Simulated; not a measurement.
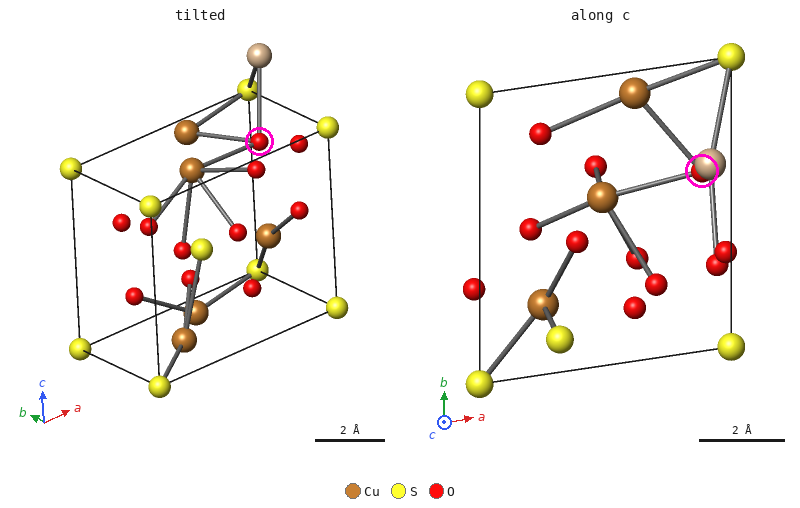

Shown here is a ball-and-stick view of the crystal, taken slightly off an axis and along the c axis. The frame is the simulation cell; atoms at its boundary are shown with their periodic copies. The neighbours of the ringed atom that lie outside the box are added in fainter colours.

Bonding distances used: Cu–O up to 2.57 Å, Cu–S up to 3.08 Å (cut-off distances).

The composition is Cu$_{2}$SO$_{5}$.

> Is this a crystalline arrangement?

No. The atoms show no order inside the cell (space group P1); it is a periodic model of a disordered solid.

> What element is marked by the ring, and how is it coordinated?

It is an oxygen atom, bonded to three Cu in a trigonal pyramidal arrangement at about 2.5 Å.

The geometry is that of a made-up disordered cell, without relaxation. It was run through an electronic-structure code as a DFT input.

At this level of theory the cell isn't at rest (force components up to 2.0 eV/Å), so its distances can differ from those at equilibrium, the more so the softer the solid.

Cost: the run behind this (16 atoms in its input) took 80 s of wall time on 2 threads (processor not recorded). The program was a development build.
